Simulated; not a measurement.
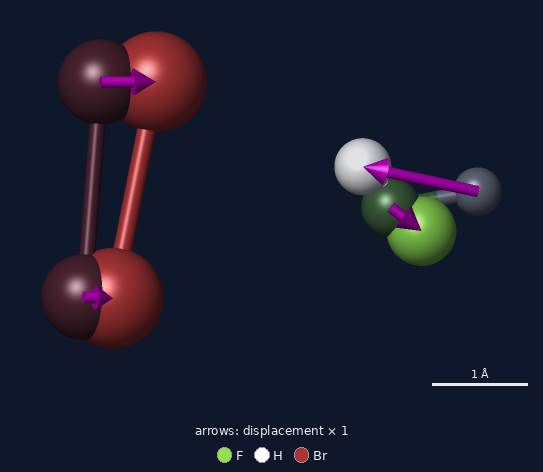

A relaxation of HBr$_{2}$F (coarse preliminary run). The starting structure is drawn faded, the final one solid; purple arrows show the displacements, at their true length. The two geometries are superimposed by the best rigid fit.

The picture is a ball-and-stick view, seen at a tilt.

The calculation used an electronic-structure code, RKS PBE-D4/def2-SVP. Set-up: force threshold 0.03 eV/Å; at most 250 steps.

> Atoms of which element are displaced furthest, and by how much?

Hydrogen: up to 1.27 Å, against 0.60 Å for bromine.

> Describe the change and its energy.

The energy falls by 0.134 eV in 18 accepted moves (23 points after the start). Largest force component: 0.74 eV/Å at the start, 0.025 eV/Å at the end. The line search rejected the trial steps at points 2, 7, 13, 17, 22 of the run, counted from 0. The forces were under the threshold at step 21 (counted from 0), but the run went on from there. The atom that moves furthest after the best rigid fit is the H atom (1.27 Å). By element the largest moves are H 1.27 Å, Br 0.60 Å, F 0.41 Å. Among the contacts that change: Br–Br 2.273 → 2.328 Å, F–H 0.932 → 0.938 Å.

Limits of the set-up: the start holds two separate molecules, 3.5 Å apart at their closest, whose relative position is a soft coordinate.

Time and hardware: the run behind this (4 atoms in its input) took 9 s on 4 threads of Intel Xeon Platinum 8488C. Command: `dft run in.yaml --threads 4 --pin off --events-out ev --progress --plain --max-ram 9574MiB`. The host was shared with other jobs. The program was a development build.
